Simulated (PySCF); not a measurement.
C$_{5}$H$_{9}$NOSi

```xyz
17

N     3.3228    1.9001   -0.2077
C     2.2894    1.4518   -0.0174
C     1.0034    0.8261    0.2394
C     1.2020   -0.6968    0.3159
Si   -0.4948   -1.5334    0.5473
C    -1.6097   -0.5169   -0.6123
C    -1.2416    0.9652   -0.5159
O     0.1157    1.2275   -0.7839
H     0.6389    1.2007    1.2150
H     1.6705   -1.0260   -0.6133
H     1.8954   -0.9218    1.1262
H    -0.4374   -2.9440    0.1679
H    -0.9292   -1.3545    1.9399
H    -2.6677   -0.6277   -0.3786
H    -1.4726   -0.8378   -1.6457
H    -1.7842    1.5468   -1.2671
H    -1.5078    1.3528    0.4803
```

Geometry: GFN2-xTB.

Level of theory: PySCF, PBE0/pcSseg-1, SCF density, gas phase, non-relativistic.

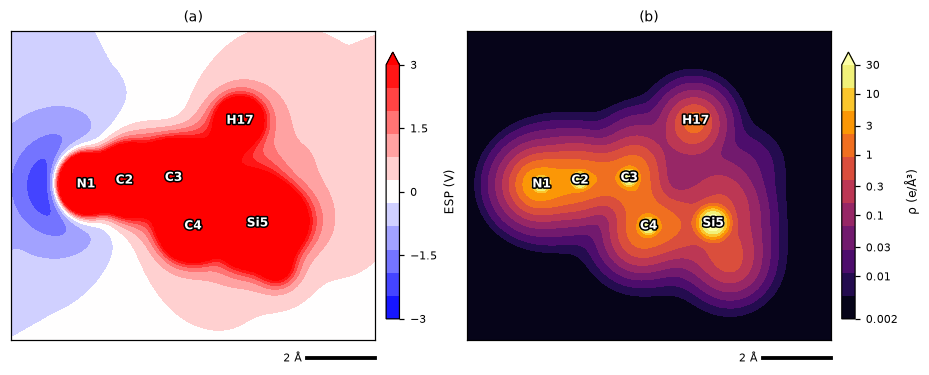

Figure 1. (a) molecular electrostatic potential; (b) electron density on the plane of atoms C2, C3 and C4.

Question: Describe what can be read from this map.

Answer: The section cuts through N, C, Si and H sites.
C–N (1.14 Å): ρ at the midpoint is about 3.6 e/Å³.
C–C (1.45 Å): ρ at the midpoint is about 1.8 e/Å³.
C–Si (1.91 Å): ρ at the midpoint is about 0.91 e/Å³.
C–C (1.54 Å): the density is about 1.6 e/Å³ at the midpoint.
In this plane, outside the dense part of the molecule, the potential is most negative (−2.3 V) near N1.

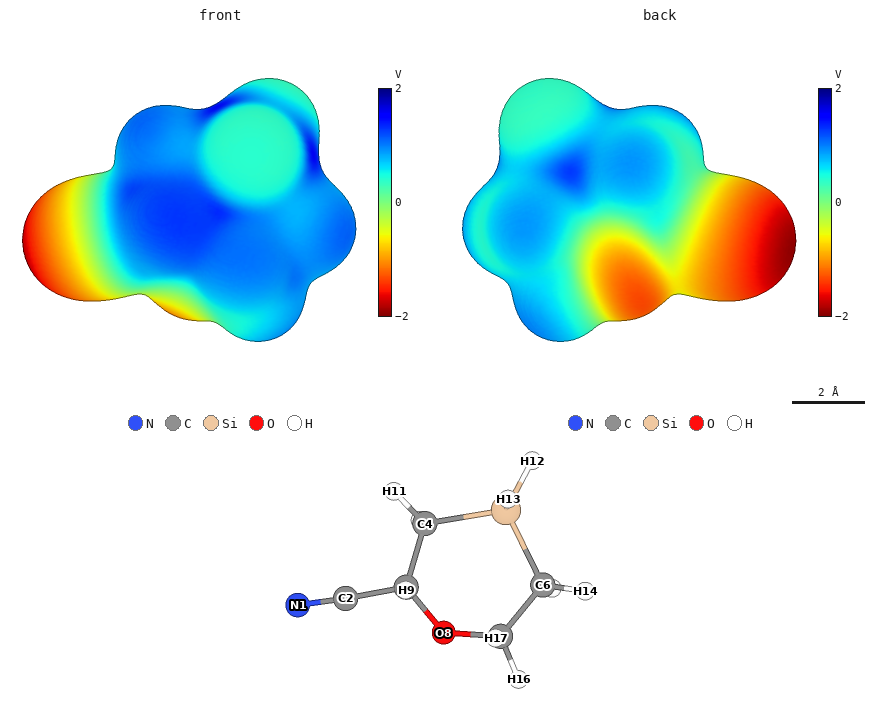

Figure 2. The molecular electrostatic potential painted on the density surface at 0.002 e/bohr³, seen from the front and from behind; the colour scale runs from red (negative) to blue (positive). The bare structure is drawn below in the same view.

Question: Which sites attract a positive test charge, and which a negative one?

Answer: A positive charge is drawn to the negative regions and a negative charge to the positive ones. The most negative region (about −1.9 V, or −44 kcal/mol for a unit charge) lies over N1, the most positive (about +1.4 V, or +32 kcal/mol for a unit charge) over Si5. N1 is a likely acceptor of a hydrogen bond.

The PBE0/pcSseg-1 NMR shielding run behind this (17 atoms in its input) took 67 s of wall time on one thread of Arm Neoverse N1, with a peak memory of 0.84 GiB. The host was shared with other jobs.
